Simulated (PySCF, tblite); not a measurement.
# CH12GeO2Si3: geometry, infrared bands and NMR shifts

Wanted: the infrared bands and NMR shifts of CH12GeO2Si3 (`O[Si@H](O[CH2][GeH3])[SiH2][SiH3]`), by calculation.

The runs use tblite 0.8.0 and PySCF 2.14.0, with density-fitted response routines of our own; the level of theory stands in each step. All values are computed, except where a source is named. Atoms are numbered from 0 throughout.

### Step 1. The starting structure

19 atoms, charge 0, multiplicity 1; geometry from: force field or distance geometry start.

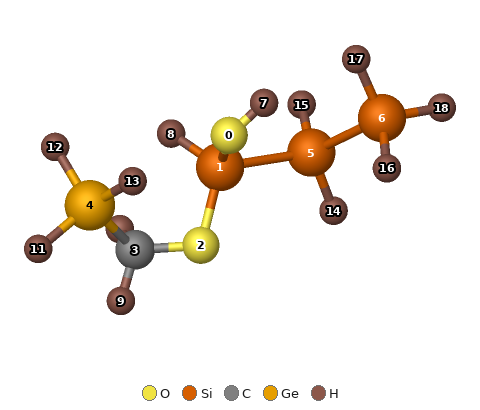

The starting geometry (oxygen yellow, silicon orange, carbon grey, germanium amber, hydrogen brown), atoms numbered.

### Step 2. Geometry optimisation with GFN2-xTB

What the job is given:

```
{"job": {"kind": "relax", "xc": "GFN2-xTB", "basis": "xTB"}, "charge": 0, "multiplicity": 1}
O      0.096400     1.410600    -0.456200
Si    -0.021100    -0.288200    -0.328100
O     -0.950000    -0.703800     1.037900
C     -2.256700    -0.901500     0.608100
Ge    -3.087600     0.616100    -0.219400
Si     2.057600    -1.085400    -0.193700
Si     3.412200     0.683700     0.079600
H      0.992900     1.707900    -0.796200
H     -0.628600    -0.834800    -1.516900
H     -2.895300    -1.187000     1.485600
H     -2.244900    -1.724400    -0.150800
H     -4.504300     0.839000     0.373000
H     -3.264000     0.340200    -1.747700
H     -2.289000     1.929100    -0.056600
H      2.217200    -2.050600     0.904700
H      2.374900    -1.766700    -1.440000
H      2.989100     1.332400     1.328200
H      3.211000     1.527100    -1.092800
H      4.780400     0.165500     0.149100
```

Launch:

```
OMP_NUM_THREADS=1 python probes_run.py task.json out
```

The driver reads the jobs from task.json and runs them one after another.

Output:

```text
step      E/eV     max force
  0    -640.21691    2.416
  1    -640.51567    1.307
  2    -640.63515    0.889
  3    -640.68891    0.926
  4    -640.78831    0.676
  5    -640.83471    0.578
  6    -640.89675    0.679
  7    -640.94232    0.664
  8    -640.98491    0.428
  9    -641.01128    0.425
 10    -641.03244    0.411
 11    -641.05153    0.363
 12    -641.07132    0.349
 13    -641.08880    0.370
 14    -641.10295    0.276
 15    -641.11371    0.296
 16    -641.12407    0.340
 17    -641.13795    0.370
 18    -641.15568    0.396
 19    -641.17179    0.305
 20    -641.18502    0.291
 21    -641.19841    0.246
 22    -641.20893    0.228
 23    -641.21912    0.258
 24    -641.23089    0.257
 25    -641.24355    0.292
 26    -641.25601    0.281
 27    -641.26496    0.290
 28    -641.26874    0.424
 29    -641.27531    0.170
 30    -641.28154    0.147
 31    -641.29181    0.195
 32    -641.30001    0.238
 33    -641.30903    0.202
 34    -641.31701    0.171
 35    -641.32570    0.164
 36    -641.33372    0.182
 37    -641.33961    0.234
 38    -641.34520    0.166
 39    -641.35094    0.156
 40    -641.35556    0.139
 41    -641.36040    0.146
 42    -641.36438    0.136
 43    -641.36752    0.120
 44    -641.37070    0.143
 45    -641.37419    0.151
 46    -641.37801    0.182
 47    -641.38135    0.146
 48    -641.38404    0.116
 49    -641.38581    0.104
 50    -641.38977    0.129
 51    -641.39302    0.136
 52    -641.39536    0.103
 53    -641.39694    0.104
 54    -641.39867    0.126
 55    -641.40077    0.124
 56    -641.40288    0.101
 57    -641.40441    0.082
 58    -641.40552    0.083
 59    -641.40677    0.089
 60    -641.40849    0.098
 61    -641.41049    0.119
 62    -641.41216    0.093
 63    -641.41320    0.060
 64    -641.41404    0.069
 65    -641.41517    0.085
 66    -641.41664    0.099
 67    -641.41816    0.093
 68    -641.41950    0.097
 69    -641.42073    0.082
 70    -641.42218    0.099
 71    -641.42403    0.113
 72    -641.42569    0.087
 73    -641.42661    0.060
 74    -641.42711    0.060
 75    -641.42760    0.086
 76    -641.42845    0.094
 77    -641.43035    0.110
 78    -641.43267    0.102
 79    -641.43383    0.077
 80    -641.43459    0.059
 81    -641.43526    0.062
 82    -641.43620    0.080
 83    -641.43735    0.084
 84    -641.43846    0.073
 85    -641.43946    0.068
 86    -641.44068    0.081
 87    -641.44226    0.101
 88    -641.44397    0.080
 89    -641.44506    0.061
 90    -641.44555    0.078
 91    -641.44603    0.055
 92    -641.44670    0.057
 93    -641.44803    0.090
 94    -641.44927    0.108
 95    -641.45063    0.089
 96    -641.45150    0.055
 97    -641.45229    0.063
 98    -641.45331    0.067
 99    -641.45461    0.071
100    -641.45588    0.068
101    -641.45704    0.059
102    -641.45831    0.078
103    -641.45986    0.104
104    -641.46179    0.108
105    -641.46365    0.079
106    -641.46468    0.063
107    -641.46561    0.066
108    -641.46697    0.111
109    -641.46880    0.139
110    -641.47043    0.105
111    -641.47139    0.059
112    -641.47183    0.054
113    -641.47222    0.064
114    -641.47277    0.065
115    -641.47378    0.071
116    -641.47454    0.054
117    -641.47507    0.034
118    -641.47531    0.034
119    -641.47550    0.031
120    -641.47580    0.039
121    -641.47625    0.055
122    -641.47688    0.075
123    -641.47770    0.076
124    -641.47863    0.072
125    -641.47951    0.062
126    -641.48013    0.062
127    -641.48044    0.051
128    -641.48081    0.052
129    -641.48127    0.043
130    -641.48190    0.063
131    -641.48255    0.070
132    -641.48314    0.051
133    -641.48350    0.040
134    -641.48380    0.032
135    -641.48405    0.042
136    -641.48437    0.037
137    -641.48472    0.042
138    -641.48515    0.052
139    -641.48565    0.057
140    -641.48614    0.054
141    -641.48649    0.030
142    -641.48670    0.030
143    -641.48684    0.026
144    -641.48701    0.028
145    -641.48720    0.029
146    -641.48740    0.034
147    -641.48757    0.031
148    -641.48770    0.026
149    -641.48783    0.024
150    -641.48798    0.036
151    -641.48817    0.048
152    -641.48839    0.048
153    -641.48868    0.041
154    -641.48908    0.052
155    -641.48962    0.057
156    -641.49024    0.056
157    -641.49081    0.050
158    -641.49131    0.045
159    -641.49182    0.051
160    -641.49245    0.059
161    -641.49322    0.068
162    -641.49390    0.065
163    -641.49436    0.048
164    -641.49474    0.043
165    -641.49505    0.028
166    -641.49526    0.033
167    -641.49557    0.033
168    -641.49583    0.041
169    -641.49604    0.036
170    -641.49624    0.030
171    -641.49644    0.031
172    -641.49668    0.041
173    -641.49694    0.042
174    -641.49727    0.052
175    -641.49763    0.049
176    -641.49802    0.045
177    -641.49832    0.038
178    -641.49854    0.031
179    -641.49870    0.031
180    -641.49891    0.030
181    -641.49916    0.033
182    -641.49952    0.043
183    -641.49991    0.044
184    -641.50029    0.038
185    -641.50062    0.041
186    -641.50092    0.037
187    -641.50119    0.032
188    -641.50145    0.038
189    -641.50165    0.039
190    -641.50189    0.038
191    -641.50221    0.041
192    -641.50270    0.049
193    -641.50309    0.044
194    -641.50363    0.053
195    -641.50418    0.061
196    -641.50474    0.048
197    -641.50515    0.046
198    -641.50539    0.097
199    -641.50583    0.044
200    -641.50613    0.044
201    -641.50643    0.042
202    -641.50675    0.041
203    -641.50713    0.035
204    -641.50737    0.042
205    -641.50767    0.060
206    -641.50809    0.051
207    -641.50877    0.061
208    -641.50936    0.052
209    -641.50979    0.066
210    -641.51020    0.077
211    -641.51071    0.061
212    -641.51123    0.063
213    -641.51192    0.074
214    -641.51280    0.074
215    -641.51352    0.106
216    -641.51403    0.103
217    -641.51459    0.051
218    -641.51516    0.064
219    -641.51572    0.077
220    -641.51661    0.077
221    -641.51722    0.057
222    -641.51737    0.104
223    -641.51807    0.059
224    -641.51853    0.043
225    -641.51934    0.054
226    -641.52029    0.069
227    -641.52133    0.091
228    -641.52219    0.079
229    -641.52331    0.103
230    -641.52442    0.103
231    -641.52586    0.080
232    -641.52686    0.069
233    -641.52757    0.067
234    -641.52824    0.081
235    -641.52889    0.075
236    -641.52952    0.040
237    -641.53001    0.049
238    -641.53053    0.048
239    -641.53095    0.043
240    -641.53130    0.047
241    -641.53177    0.063
242    -641.53227    0.070
243    -641.53269    0.066
244    -641.53300    0.062
245    -641.53341    0.056
246    -641.53378    0.037
247    -641.53417    0.041
248    -641.53431    0.035
249    -641.53460    0.035
250    -641.53482    0.036
251    -641.53502    0.029
252    -641.53514    0.028
253    -641.53523    0.026
254    -641.53530    0.033
255    -641.53538    0.025
256    -641.53545    0.019
257    -641.53552    0.022
258    -641.53556    0.017
259    -641.53560    0.016
260    -641.53563    0.015
261    -641.53566    0.016
262    -641.53570    0.014
263    -641.53573    0.013
264    -641.53576    0.014
265    -641.53579    0.013
266    -641.53581    0.011
267    -641.53583    0.010
268    -641.53585    0.012
269    -641.53587    0.012
270    -641.53589    0.012
271    -641.53591    0.012
272    -641.53593    0.011
273    -641.53595    0.012
274    -641.53596    0.009
```

The steps of the relaxation: (not every step is listed)

| step | energy from step 0 (eV) | largest force (eV/Å) |
| --- | --- | --- |
| 0 | 0.0000 | 2.4164 |
| 1 | -0.2988 | 1.3065 |
| 2 | -0.4182 | 0.8894 |
| 3 | -0.4720 | 0.9265 |
| 4 | -0.5714 | 0.6758 |
| 5 | -0.6178 | 0.5784 |
| 6 | -0.6798 | 0.6794 |
| 7 | -0.7254 | 0.6640 |
| 8 | -0.7680 | 0.4280 |
| 34 | -1.1001 | 0.1711 |
| 60 | -1.1916 | 0.0981 |
| 86 | -1.2238 | 0.0807 |
| 112 | -1.2549 | 0.0542 |
| 138 | -1.2682 | 0.0520 |
| 164 | -1.2778 | 0.0431 |
| 190 | -1.2850 | 0.0375 |
| 216 | -1.2971 | 0.1032 |
| 242 | -1.3154 | 0.0701 |
| 268 | -1.3189 | 0.0118 |
| 269 | -1.3190 | 0.0124 |
| 270 | -1.3190 | 0.0123 |
| 271 | -1.3190 | 0.0120 |
| 272 | -1.3190 | 0.0114 |
| 273 | -1.3190 | 0.0124 |
| 274 | -1.3191 | 0.0095 |

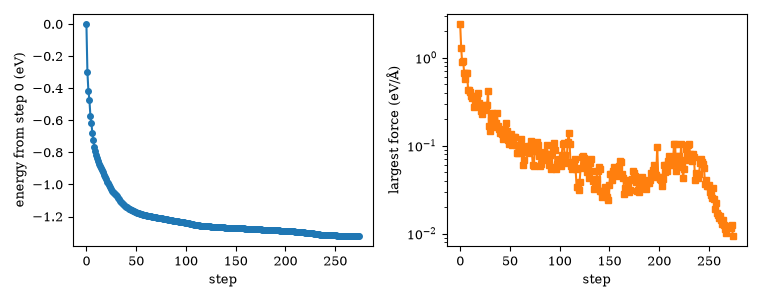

Energy and largest force along the relaxation.

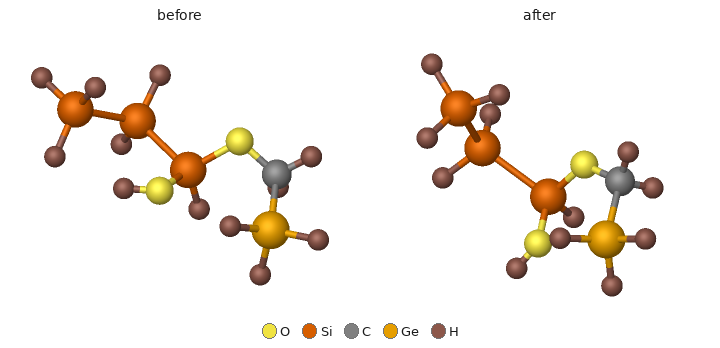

The geometry before (left) and after (right).

Close pairs (by a distance rule), those that changed most:

| bond | before (Å) | after (Å) | change (Å) |
| --- | --- | --- | --- |
| Si1–O2 | 1.703 | 1.613 | -0.091 |
| Si5–Si6 | 2.245 | 2.324 | +0.079 |
| C3–Ge4 | 1.918 | 1.989 | +0.071 |
| Ge4–H12 | 1.563 | 1.494 | -0.069 |
| Si1–Si5 | 2.230 | 2.289 | +0.059 |
| O0–Si1 | 1.708 | 1.651 | -0.057 |
| Ge4–H13 | 1.545 | 1.492 | -0.053 |
| O0–H7 | 1.004 | 0.952 | -0.052 |

The next job starts from the end point, and lists it.

### Step 3. Infrared spectrum with GFN2-xTB

What the job is given:

```
{"job": {"kind": "ir", "xc": "GFN2-xTB", "basis": "xTB"}, "charge": 0, "multiplicity": 1}
O     -0.635671     0.263459    -1.729789
Si    -0.049492    -1.096613    -0.999753
O     -0.650595    -0.992659     0.493048
C     -1.899236    -0.487844     0.858185
Ge    -2.580146     1.110920    -0.108636
Si     2.202816    -0.949510    -0.616420
Si     2.913517     0.636180     0.926431
H     -0.410413     0.486751    -2.627391
H     -0.694610    -2.196599    -1.745423
H     -1.838916    -0.230499     1.922042
H     -2.649899    -1.284215     0.769577
H     -3.715727     1.593360     0.767074
H     -3.193242     0.824676    -1.440954
H     -1.615409     2.245106    -0.204922
H      2.702459    -2.289910    -0.268422
H      2.850356    -0.708778    -1.924880
H      1.960965     0.812862     2.027165
H      3.091026     1.963990     0.321898
H      4.202413     0.308573     1.548847
```

Output:

```text
mode    cm-1     km/mol
  1      15.4      0.08
  2      18.7      0.08
  3      28.8      0.48
  4      64.1      0.11
  5      95.3      6.21
  6     121.0      1.77
  7     161.6      3.50
  8     188.8     24.73
  9     243.9      8.46
 10     284.5     75.48
 11     301.2     23.99
 12     341.8     40.15
 13     380.8     32.73
 14     409.1     15.68
 15     443.8      8.06
 16     452.0      6.75
 17     457.6     33.85
 18     500.0     47.11
 19     512.0     41.46
 20     568.3      9.98
 21     615.1     42.92
 22     625.1    808.81
 23     683.8     92.80
 24     731.3    176.91
 25     758.2    121.94
 26     771.1     81.62
 27     783.0    447.30
 28     788.5      7.87
 29     813.6     32.14
 30     816.4    124.14
 31     820.8    625.81
 32     836.8    318.66
 33     846.0     56.15
 34     862.1     81.90
 35     897.0    119.36
 36    1129.7    186.06
 37    1205.9     22.03
 38    1274.6     18.14
 39    1460.4      0.96
 40    1912.0    366.96
 41    2022.0    371.34
 42    2075.2    292.18
 43    2096.1    523.21
 44    2103.9    325.88
 45    2164.4    189.83
 46    2202.2    459.34
 47    2212.5    329.73
 48    2231.7    238.86
 49    2859.3     66.87
 50    2900.8     45.56
 51    3695.6     29.40
```

The strongest bands and the atoms that carry them (share of the mass-weighted mode):

| cm⁻¹ | km/mol | atoms |
| --- | --- | --- |
| 625 | 808.8 | H15 42 %, H14 29 %, Si5 12 % |
| 783 | 447.3 | H16 25 %, H17 24 %, H18 21 % |
| 821 | 625.8 | O0 22 %, H16 22 %, H18 16 %, Si1 13 % |
| 1912 | 367.0 | H11 83 % |
| 2022 | 371.3 | H12 55 %, H13 29 %, H11 15 % |
| 2096 | 523.2 | H8 92 % |
| 2202 | 459.3 | H17 89 % |
| 2212 | 329.7 | H18 93 % |

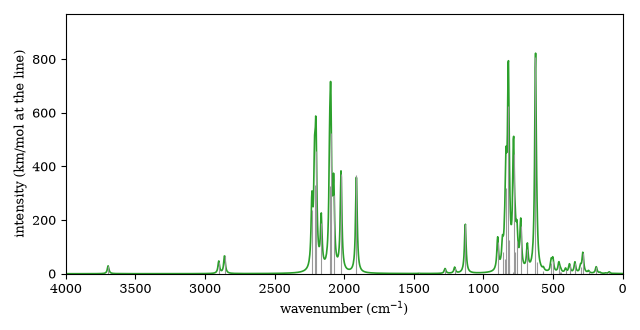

The infrared spectrum from these modes, unscaled. Lines are broadened to a width of 14 cm⁻¹ (Lorentzian).

### Step 4. Nuclear shieldings: PBE0/pcSseg-1

Settings changed since step 3:

```diff
@@ -1,2 +1,2 @@
-{"job": {"kind": "ir", "xc": "GFN2-xTB", "basis": "xTB"}, "charge": 0, "multiplicity": 1}
+{"job": {"kind": "nmr", "xc": "PBE0", "basis": "pcSseg-1"}, "charge": 0, "multiplicity": 1}
 O     -0.635671     0.263459    -1.729789
```

Method: GIAO PBE0/pcSseg-1 NMR shielding, non-relativistic, gas phase.

Output:

```text
coarse grid: 71856 points
cycle   1  E = -3139.9926908119  dE = -1.154e-01  |g| = 1.231e+00  |ddm| = 3.954e+00
cycle   2  E = -3139.7291774301  dE =  2.635e-01  |g| = 1.672e+00  |ddm| = 2.360e+00
cycle   3  E = -3140.1672469162  dE = -4.381e-01  |g| = 2.247e-01  |ddm| = 1.818e+00
cycle   4  E = -3140.1754832187  dE = -8.236e-03  |g| = 6.729e-02  |ddm| = 2.192e-01
cycle   5  E = -3140.1758807378  dE = -3.975e-04  |g| = 1.159e-02  |ddm| = 4.921e-02
cycle   6  E = -3140.1758979115  dE = -1.717e-05  |g| = 5.530e-03  |ddm| = 1.380e-02
cycle   7  E = -3140.1759029364  dE = -5.025e-06  |g| = 1.004e-03  |ddm| = 4.964e-03
final grid: 146904 points
cycle   8  E = -3140.1758898206  dE =  1.049e-07  |g| = 1.468e-03  |ddm| = 2.582e-03
cycle   9  E = -3140.1758892731  dE =  5.475e-07  |g| = 2.341e-03  |ddm| = 2.989e-03
cycle  10  E = -3140.1758901835  dE = -9.104e-07  |g| = 1.141e-04  |ddm| = 1.848e-03
cycle  11  E = -3140.1758901857  dE = -2.276e-09  |g| = 2.553e-05  |ddm| = 1.173e-04
cycle  12  E = -3140.1758901858  dE = -7.276e-11  |g| = 3.510e-06  |ddm| = 1.842e-05
converged SCF energy = -3140.1758901858

GIAO shielding tensors (ppm)
atom      isotropic    diamagn.    paramagn.     s11        s22        s33       span
  0 O      267.938     393.730    -125.792    238.698    246.738    318.378     79.680
  1 Si     348.878     881.304    -532.426    314.282    348.635    383.716     69.434
  2 O      302.583     401.045     -98.462    245.234    293.837    368.677    123.443
  3 C      132.465     241.317    -108.852     95.617    110.905    190.874     95.257
  4 Ge    1560.481    2754.251   -1193.771   1488.316   1519.484   1673.641    185.325
  5 Si     485.819     882.499    -396.680    469.200    489.386    498.872     29.672
  6 Si     466.723     880.621    -413.899    455.914    463.606    480.649     24.735
  7 H       30.441      33.521      -3.080     22.732     25.566     43.024     20.291
  8 H       25.721      29.339      -3.618     22.216     23.479     31.469      9.254
  9 H       27.239      29.025      -1.786     21.426     27.583     32.708     11.282
 10 H       27.376      27.637      -0.261     21.427     27.484     33.218     11.790
 11 H       28.317      28.316       0.001     21.332     22.612     41.006     19.674
 12 H       27.610      29.247      -1.638     20.591     24.361     37.876     17.285
 13 H       27.560      29.988      -2.428     20.798     24.621     37.260     16.462
 14 H       28.666      29.929      -1.263     25.057     26.113     34.829      9.772
 15 H       28.801      30.134      -1.333     25.298     26.460     34.646      9.348
 16 H       28.048      30.159      -2.111     23.864     27.505     32.776      8.911
 17 H       28.100      29.533      -1.433     24.751     25.950     33.599      8.848
 18 H       28.099      28.582      -0.482     24.427     25.414     34.457     10.030
```

Run time: 51 s. Hardware: 1 thread of Arm Neoverse V2, shared host; peak memory 0.95 GiB.

The references, computed at this level on geometries of the same kind, shield at (ppm): ¹H TMS 31.72, ¹³C TMS 186.9, ²⁹Si TMS 349.2, ¹⁷O H2O 336.1, ⁷³Ge GeMe4 1331. Their shielding less the atom's gives the shift. The references are single molecules in the gas phase, so shifts against H2O, NH3, PH3, H3PO4 or CFCl3 are not on the usual liquid scales and can be off by tens of ppm. Atoms listed in one row are averaged.

| atoms | environment | σ (ppm) | δ (ppm) |
| --- | --- | --- | --- |
| C3 | sp3 CH2 bonded to Ge and O | 132.5 | 54.5 |
| H8 | hydrogen on a silicon bonded to 2 O, Si | 25.72 | 6.00 |
| H9 | hydrogen on an sp3 CH2 bonded to Ge and O | 27.24 | 4.48 |
| H10 | hydrogen on an sp3 CH2 bonded to Ge and O | 27.38 | 4.34 |
| H11, H12, H13 | hydrogen on a germanium bonded to C | 27.83 | 3.89 |
| H16, H17, H18 | hydrogen on a silicon bonded to Si | 28.08 | 3.63 |
| H14 | hydrogen on a silicon bonded to 2 Si | 28.67 | 3.05 |
| H15 | hydrogen on a silicon bonded to 2 Si | 28.80 | 2.92 |
| H7 | hydrogen on an oxygen bonded to Si | 30.44 | 1.28 |
| O0 | oxygen bonded to Si, H | 267.9 | 68.1 |
| O2 | oxygen bonded to C, Si | 302.6 | 33.5 |
| Si1 | silicon bonded to 2 O, Si, H | 348.9 | 0.3 |
| Si6 | silicon bonded to Si, 3 H | 466.7 | -117.6 |
| Si5 | silicon bonded to 2 Si, 2 H | 485.8 | -136.7 |
| Ge4 | germanium bonded to C, 3 H | 1560 | -230 |

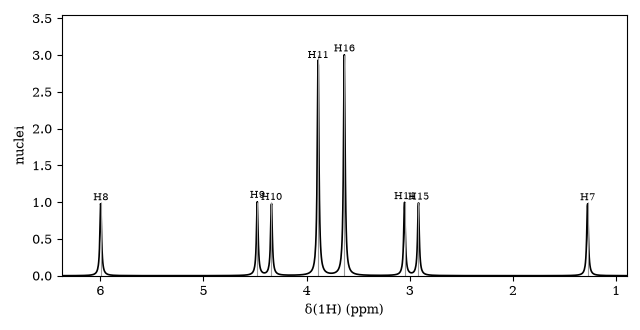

¹H lines at the computed shifts, without couplings. Lines are broadened to a width of 0.02 ppm (Lorentzian).

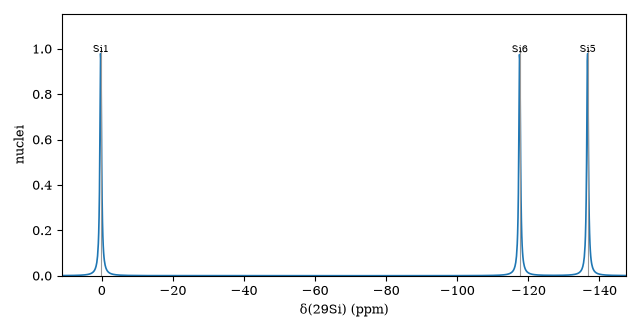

²⁹Si lines at the computed shifts, without couplings. Lines are broadened to a width of 0.55 ppm (Lorentzian).

The run also stored atomic charges by several schemes (e):

| atoms | Mulliken | IAO | Hirshfeld | ESP fit |
| --- | --- | --- | --- | --- |
| O0 | -0.59 | -0.79 | -0.27 | -0.60 |
| Si1 | 0.97 | 1.10 | 0.38 | 0.60 |
| O2 | -0.63 | -0.64 | -0.23 | -0.40 |
| C3 | -0.14 | -0.29 | -0.07 | 0.01 |
| Ge4 | 0.21 | 0.47 | 0.27 | 0.34 |
| Si5 | -0.14 | 0.08 | 0.14 | 0.00 |
| Si6 | 0.23 | 0.31 | 0.23 | 0.30 |

Mulliken charges:

O0 -0.59; Si1 0.97; O2 -0.63; C3 -0.14; Ge4 0.21; Si5 -0.14; Si6 0.23; H7 0.25; H8 -0.13; H9 0.14; H10 0.13; H11 -0.04; H12 -0.03; H13 -0.02; H14 -0.02; H15 -0.04; H16 -0.05; H17 -0.06; H18 -0.05

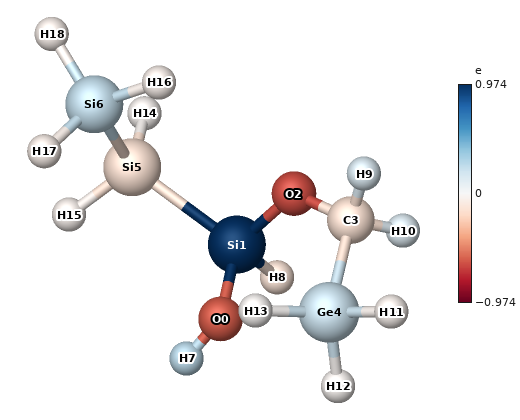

Mulliken charges, as colours on the atoms.

Mayer bond orders: O0–Si1 0.91, Si1–O2 0.99, O2–C3 0.85, C3–Ge4 0.94, Si1–Si5 0.86, Si5–Si6 0.90.

### Step 5. Summary of results

| quantity | value |
| --- | --- |
| strongest single infrared mode (GFN2-xTB) | 625 cm⁻¹, 809 km/mol |
| zero-point energy (GFN2-xTB) | 72.6 kcal/mol |
| ¹³C shifts against TMS (PBE0/pcSseg-1) | 54.5 ppm |
| ¹H shifts against TMS (PBE0/pcSseg-1, means over atoms taken as alike) | 6.00, 4.48, 4.34, 3.89, 3.63, 3.05, 2.92, 1.28 ppm |
| ¹⁷O shifts against H2O (PBE0/pcSseg-1) | 68.1, 33.5 ppm |
| ²⁹Si shifts against TMS (PBE0/pcSseg-1) | 0.3, -117.6, -136.7 ppm |
| ⁷³Ge shifts against GeMe4 (PBE0/pcSseg-1) | -230 ppm |

Relaxing lowered the energy by 1.319 eV in 274 steps; the close pair that moved most is Si1–O2, from 1.703 to 1.613 Å. No mode is imaginary among the 51: a minimum at this level. The strongest single mode, at 625 cm⁻¹, moves mainly H15 and H14. Unscaled tight-binding wavenumbers are off by several per cent, some by more. Its intensities can rank the bands wrongly. At PBE0/pcSseg-1: The widest tensor belongs to Ge4: span 185 ppm, with a paramagnetic part of -1194 ppm. Spin-orbit coupling is left out, which matters for shieldings and couplings at and beside the heavy atoms.
